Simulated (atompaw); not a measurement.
## Pseudopotential generation for Pb

System: lead (Pb, Z = 82), core [Xe] 4f14 5d10, reference valence 6s1.75 6p2.25, valence charge 4.
Method: PAW (atompaw) potential, PBE, scalar-relativistic, made with atompaw 4.2.0.5.

**Input**
```
Pb 82
GGA-PBE scalarrelativistic loggrid 2001 logderivrange -3 5 201
6 6 5 4 0 0
6 0 1.75
6 1 2.25
0 0 0
c
c
c
c
c
v
c
c
c
c
v
c
c
c
c
2
2.95 2.45 2.25 1.60
y
1.35
n
y
1.3
n
y
0.05
y
1.3
n
custom rrkj gramschmidtortho besselshape
3 0.5 ultrasoft
2.95
0.95
2.95
2.95
2.95
2.95
```

The lines that ask for output files, and the closing END, are left off the end of the input.

Hardware: 1 CPU thread, shared host.

Run as:
```bash
atompaw < Pb.input > Pb.log
```

**Log**
```
 Completed calculations for Pb (AE)

 Exchange-correlation type: GGA, Perdew-Burke-Ernzerhof

 Radial integration grid is logarithmic
 r0 =   8.3947254E-05 h =   6.8836748E-03   n =      2001 rmax =   8.0000000E+01

 Scalar relativistic calculation

 AEatom converged in  36 iterations
   nz     =  82.00
   delta  =       9.327692905398E-15

 All Electron Orbital energies:
  n  l      occupancy      energy
  1  0      2.0000000E+00 -6.4781042E+03
  2  0      2.0000000E+00 -1.1586916E+03
  3  0      2.0000000E+00 -2.7817299E+02
  4  0      2.0000000E+00 -6.3007707E+01
  5  0      2.0000000E+00 -1.0630233E+01
  6  0      1.7500000E+00 -9.0612904E-01
  2  1      6.0000000E+00 -9.9367908E+02
  3  1      6.0000000E+00 -2.3087021E+02
  4  1      6.0000000E+00 -4.7509737E+01
  5  1      6.0000000E+00 -6.3431982E+00
  6  1      2.2500000E+00 -2.7086300E-01
  3  2      1.0000000E+01 -1.8268375E+02
  4  2      1.0000000E+01 -2.9587769E+01
  5  2      1.0000000E+01 -1.5886841E+00
  4  3      1.4000000E+01 -9.8018746E+00

 Total energy
   Total                    :   -41763.65896814528242

 ---
 Completed calculations for Pb (SC)

 Exchange-correlation type: GGA, Perdew-Burke-Ernzerhof

 Radial integration grid is logarithmic
 r0 =   8.3947254E-05 h =   6.8836748E-03   n =      2001 rmax =   8.0000000E+01

 Scalar relativistic calculation

 SCatom converged in   3 iterations
   nz     =  82.00
   delta  =       8.848190124250E-17

 Valence Electron Orbital energies:
  n  l      occupancy      energy
   6  0      1.7500000E+00 -9.0612904E-01
   6  1      2.2500000E+00 -2.7086300E-01

 Total energy
   Total                    :   -41763.65896814565349
   Valence                  :     -776.60145432395223

 PAW parameters:
       lmax =            2
         rc =    2.9586085914080780
        irc =         1522
   rc_shape =    2.4567861989184907
    rc_vloc =    2.2619946957977461
    rc_core =    1.6032744132057286
   Vloc: Non norm-conserving form with l= 3;e=   5.0000E-01
   Projector type: RRKJ pseudization + Gram-Schmidt ortho.
   Bessel compensation charge shape zeroed at   2.4568E+00

 Number of basis functions     6
 No.   n  nodes  l      Energy         Cp coeff         Occ
  1    6    5    0   -0.9061290E+00  0.1000000E+01  0.1750000E+01
  2  999    6    0    0.1350000E+01  0.1005363E+01  0.0000000E+00
  3    6    4    1   -0.2708630E+00  0.1000000E+01  0.2250000E+01
  4  999    5    1    0.1300000E+01  0.3318780E-01  0.0000000E+00
  5  999    3    2    0.5000000E-01  0.1000000E+01  0.0000000E+00
  6  999    4    2    0.1300000E+01  0.6285895E-01  0.0000000E+00

 Eigenvalues of overlap operator (in the basis of projectors):
    1       -9.35721576E+01
    2        1.58825803E-03
    3        5.41307000E-01
    4        2.17501954E+00
    5        2.71513215E+00
    6        2.10858170E+01

The overlap operator has at least one negative eigenvalue!
It might be not positive definite...
Program is stopping.
This probably means that your projectors are too similar
or that your PAW basis is incomplete.
Advice: try to change your input parameters (f.i. : reference energies).
```

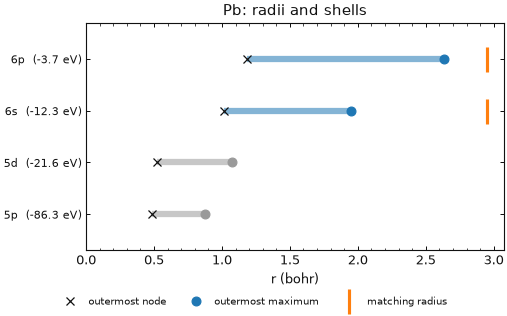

Figure 1. Outer shells of the all-electron reference atom: each bar runs from the outermost node (or the nucleus) to the outermost maximum of u(r); the tick is the radius chosen for the pseudo-wave. Shells without a tick have no pseudo-wave of their own. Levels, nodes and maxima are from ld1.x, scalar-relativistic.

- Radii against the shells: 6s: 2.95 bohr, outside the maximum; 6p: 2.95 bohr, outside the maximum.

**What the run reported**

```tsv
quantity	value
outcome	ended with an error
wall time	12 s
```

**Diagnosis**

The generator stopped with the message “atompaw: The overlap operator has at least one negative eigenvalue!”. In words: the overlap operator built from these waves and projectors is not positive definite.

Hardware used: one thread of Intel Xeon Platinum 8375C. The machine was shared with other jobs.
